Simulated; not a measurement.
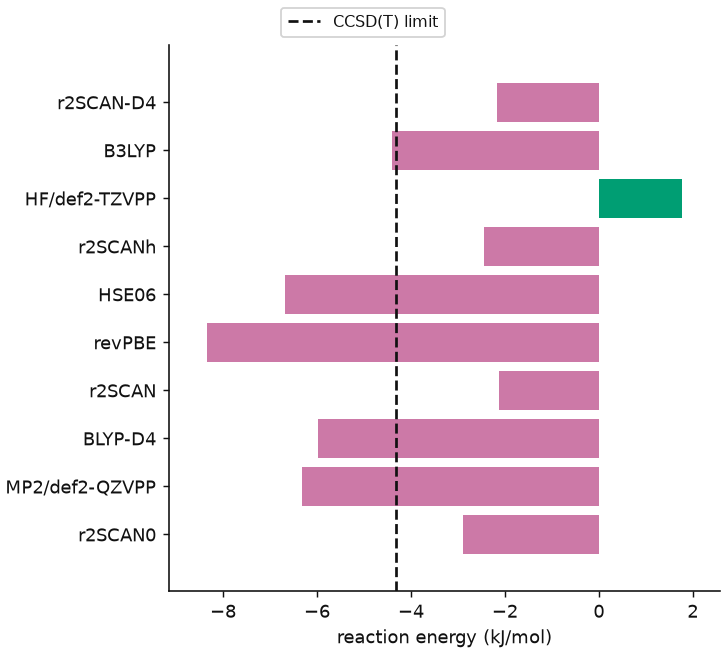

Electronic reaction energy of C₂H₄F₂O (FCOCF) + AlNH₄ ([NH2][AlH2]) → CH₅AlFN (FC[NH][AlH2]) + CH₃FO (OCF) (SMILES in brackets) at several levels (functionals in def2-TZVPP unless a basis is named), isolated molecules at PBE0-D4 triple-zeta geometries, minima by their frequencies, no zero-point or thermal terms. The line is frozen-core CCSD(T) at the basis limit (MP2 extrapolated from triple and quadruple zeta, plus CCSD(T) less MP2 in a smaller set). No dispersion term is added to B3LYP, r2SCANh, HSE06, revPBE, r2SCAN and r2SCAN0. The distance of MP2/def2-QZVPP to the limit includes basis error.

> What range do the values span, the line included?

From −8.3 kJ/mol (revPBE) to 1.8 kJ/mol (HF/def2-TZVPP).

> Give the values.

```csv
level,kJ/mol,less CCSD(T) limit
r2SCAN-D4,−2.2,2.2
B3LYP,−4.4,−0.1
HF/def2-TZVPP,1.8,6.1
r2SCANh,−2.5,1.9
HSE06,−6.7,−2.4
revPBE,−8.3,−4.0
r2SCAN,−2.1,2.2
BLYP-D4,−6.0,−1.6
MP2/def2-QZVPP,−6.3,−2.0
r2SCAN0,−2.9,1.4
CCSD(T) limit,−4.3,0.0
```

Caveats: one conformer of each flexible molecule.
